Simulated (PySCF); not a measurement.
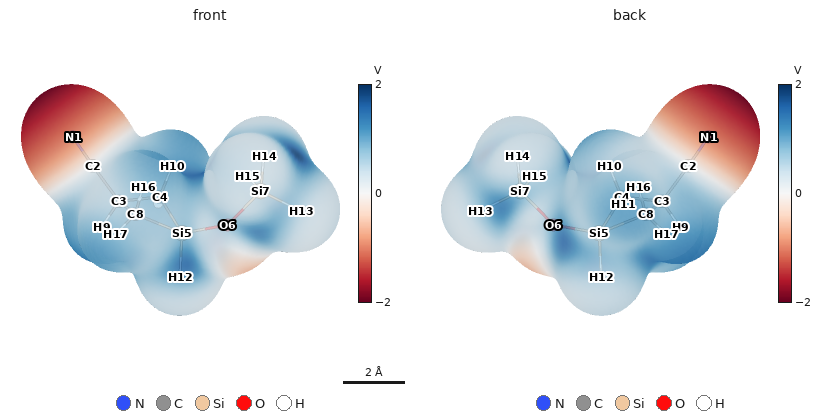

*C4H9NOSi2. The molecular electrostatic potential painted on the density surface at 0.002 e/bohr³, seen from the front and from behind; red is negative and blue positive.*

Geometry: PBE0-D3(BJ)/def2-SVP.

Level of theory: wB97X-D/def2-SVPD, SCF density, gas phase in PySCF.

```xyz
17

N    -3.8428    0.9481    2.2378
C    -3.2884    0.6011    1.2817
C    -2.5471    0.1656    0.1053
C    -1.4090    1.1254   -0.3618
Si   -0.5203   -0.4322   -0.9612
O     1.1015   -0.6072   -0.7193
Si    2.3826   -0.4121    0.3219
C    -1.7501   -1.1646    0.2724
H    -3.2755    0.0480   -0.7147
H    -0.8966    1.5565    0.5134
H    -1.7137    1.9401   -1.0318
H    -0.7945   -0.7837   -2.3817
H     3.6423   -0.6325   -0.4396
H     2.3710    0.9697    0.8905
H     2.2859   -1.3987    1.4384
H    -1.3038   -1.2095    1.2793
H    -2.3127   -2.0902    0.0934
```

Q: Which sites attract a positive test charge, and which a negative one?

A: A positive charge is drawn to the negative regions and a negative charge to the positive ones. The most negative region (about −1.9 V) lies over N1, the most positive (about +1.7 V) over Si7. N1 is a likely acceptor of a hydrogen bond.

Q: How polar is the molecule by this calculation?

A: Its dipole moment is 3.85 D.

The TDDFT wB97X-D/def2-SVPD run behind this (17 atoms in its input) took 94 s of wall time on one thread (processor not recorded).
